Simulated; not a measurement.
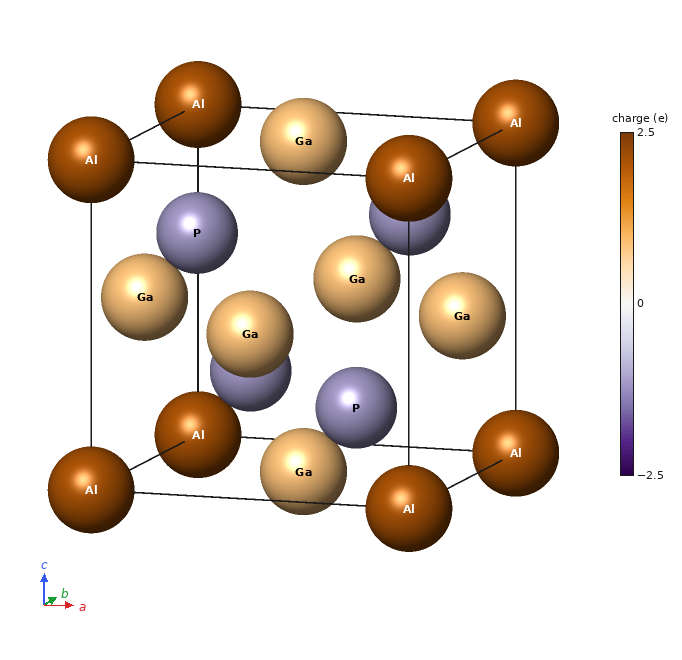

A spheres-only rendering, viewed slightly off an axis. The wireframe shows the simulation cell. The atoms of this AlGa$_{3}$P$_{4}$ cell are coloured by their Bader charge.

The numbers come from DFT PBE, scalar-relativistic, plane waves, PAW, using plane waves up to 420 eV, k-points on a 6×6×6 grid, Gaussian smearing of 0.02 eV, no spin polarisation.

Question: Which atoms are positive and which negative?

Answer: Most positive: Al; most negative: P. Charges: about Al +2.1 e; Ga +0.8 e; P -1.2 e.

Source of the structure: a structure type filled with these elements by a generator (whether the compound takes this form wasn't checked). Earlier steps of the study, as a rule a relaxation of our own, may have changed the cell and positions, so they can lie some per cent off the listed ones. An electronic-structure calculation with the program was run on it.

Time and hardware: the PBE single point behind this (8 atoms in its input) took 43 s on 4 threads of Arm Neoverse V2, with a peak memory of 0.76 GiB. The host was shared, so the time is rough. The program was a development build.
